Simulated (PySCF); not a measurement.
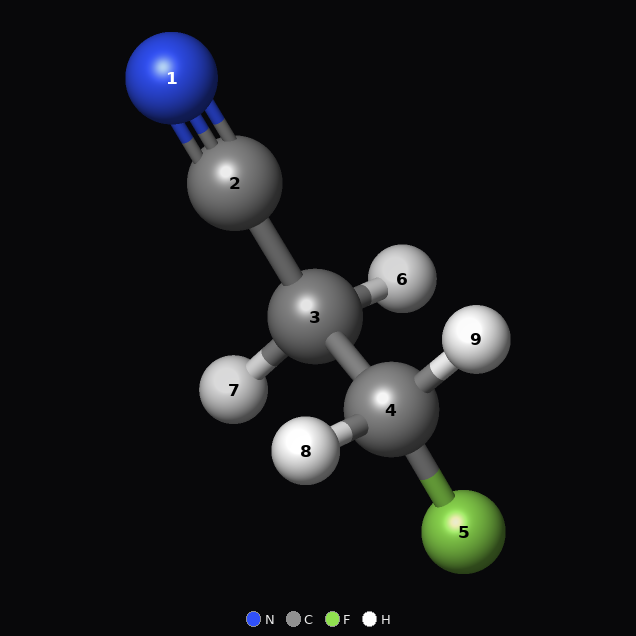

Numbered structure. The geometry was computed by an optimisation with PBE0-D3(BJ)/def2-SVP. No frequency run is at hand to confirm it as a minimum.

Q: Describe the coordination of atom 3.

A: C3 has 4 neighbours (C2 at 1.45, C4 at 1.52, H6 at 1.10, H7 at 1.10 Å); the arrangement is tetrahedral.

Q: How are the neighbours of atom 2 arranged?

A: C2 has 2 neighbours (N1 at 1.16, C3 at 1.45 Å); the arrangement is linear.

Q: Describe the coordination of atom 4.

A: C4 has 4 neighbours (C3 at 1.52, F5 at 1.37, H8 at 1.10, H9 at 1.10 Å); the arrangement is tetrahedral.

Q: What is the dihedral angle C2–C3–C4–F5?

A: 180° in size, that is anti.

Cost: the PBE0-D3(BJ)/def2-SVP geometry optimisation behind this (9 atoms in its input) needed 7.3 s of wall time on one thread (processor not recorded).
